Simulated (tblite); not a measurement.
# Frequency calculation, with input and output: C4H14BFSi2

- system: C4H14BFSi2
- method: GFN2-xTB harmonic vibrations, gas phase (tblite 0.8.0)

It belongs to a series of runs on one base structure; here: H on Si replaced by BH2.

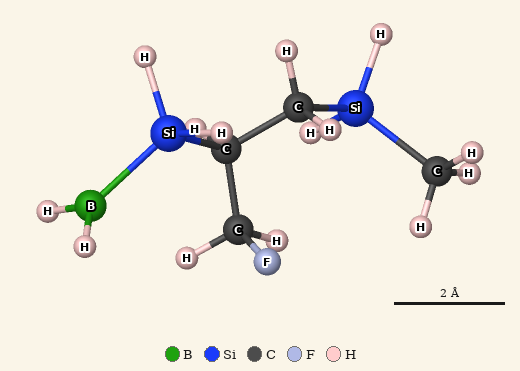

Figure 1. The structure as given in the input (ball-and-stick view, seen at a tilt).

### Input file
```
{"job": {"kind": "ir", "xc": "GFN2-xTB", "basis": "xTB"}, "charge": 0, "multiplicity": 1}
B     -3.770116    -0.097347     0.212202
Si    -2.171113     0.370845     1.232383
C     -0.653336     0.484311     0.033708
C     -0.701761    -0.651707    -0.970394
F     -0.817520    -1.868124    -0.330242
C      0.665329     0.488893     0.807645
Si     2.233741     0.806324    -0.239219
C      3.215509    -0.804461    -0.454651
H     -4.140655     0.561713    -0.682382
H     -4.391117    -1.060209     0.445076
H     -2.191636     1.697338     1.886061
H     -1.751232    -0.552083     2.301963
H     -0.727812     1.410309    -0.544559
H      0.207823    -0.712787    -1.579200
H     -1.577452    -0.570703    -1.625015
H      0.597244     1.252835     1.583427
H      0.756790    -0.465160     1.329658
H      3.076953     1.803677     0.432559
H      1.860766     1.345164    -1.557906
H      2.625244    -1.583555    -0.929161
H      3.542608    -1.189561     0.507339
H      4.101330    -0.646326    -1.062496
```

The first line tells a small driver script what to run in tblite; the rest is the geometry in Å.

Launched with:
```bash
OMP_NUM_THREADS=1 python <driver script> task.json out
```

### Log
```
mode    cm-1     km/mol
  1      29.6      0.81
  2      44.6      0.82
  3      55.7      1.80
  4      74.7      0.98
  5      90.9      0.79
  6     108.2      0.08
  7     129.7      1.11
  8     160.3      3.76
  9     196.2      1.22
 10     208.2      2.90
 11     243.5      2.33
 12     334.8      0.83
 13     399.5     38.50
 14     456.3     57.01
 15     515.2      2.78
 16     574.5      4.64
 17     602.7      6.91
 18     640.9    139.50
 19     673.9     90.06
 20     685.4     96.55
 21     700.9     69.07
 22     713.1      9.75
 23     716.8     42.95
 24     759.2     63.62
 25     766.4     30.46
 26     791.2     68.04
 27     820.9    152.83
 28     826.3     45.77
 29     830.8    317.32
 30     844.8    297.70
 31     918.9     12.69
 32     972.0     71.64
 33    1043.1      3.49
 34    1121.7     15.96
 35    1146.4     30.23
 36    1179.5      2.31
 37    1189.3     33.50
 38    1229.8      0.99
 39    1280.1     33.65
 40    1317.1     15.23
 41    1334.9     10.69
 42    1376.0     11.79
 43    1455.8      2.80
 44    1481.5      0.91
 45    1487.4      0.29
 46    1491.0      0.47
 47    2140.6    371.30
 48    2181.4    279.49
 49    2191.8    353.28
 50    2220.2    299.67
 51    2637.2     72.32
 52    2674.1    105.30
 53    2921.1     58.25
 54    2928.2     17.48
 55    2936.2     70.21
 56    2972.6     44.25
 57    2987.5     22.27
 58    3032.7     34.52
 59    3036.5     24.49
 60    3042.9     24.93
```

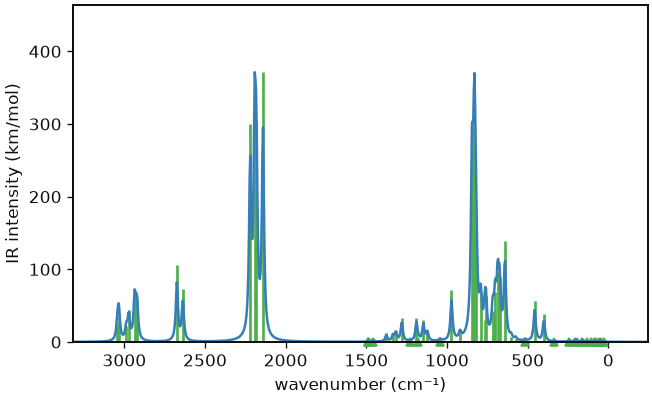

Figure 2. Harmonic infrared spectrum, unscaled: sticks (degenerate modes added up, dark ones marked on the axis) with a Lorentzian envelope of 16 cm⁻¹ full width, scaled to the tallest stick. 60 modes from 30 to 3043 cm⁻¹, none imaginary. The strongest line is at 2141 cm⁻¹ (371 km/mol).

### Summary

```csv
quantity,value
outcome,converged
total energy,−682.6396 eV
zero-point energy,102.8180 kcal/mol
hardware,"1 CPU thread, shared host"
wall time,1.8 s
peak memory,0.18 GiB
```

Hardware: one thread of Arm Neoverse N1. The machine was shared with other jobs.
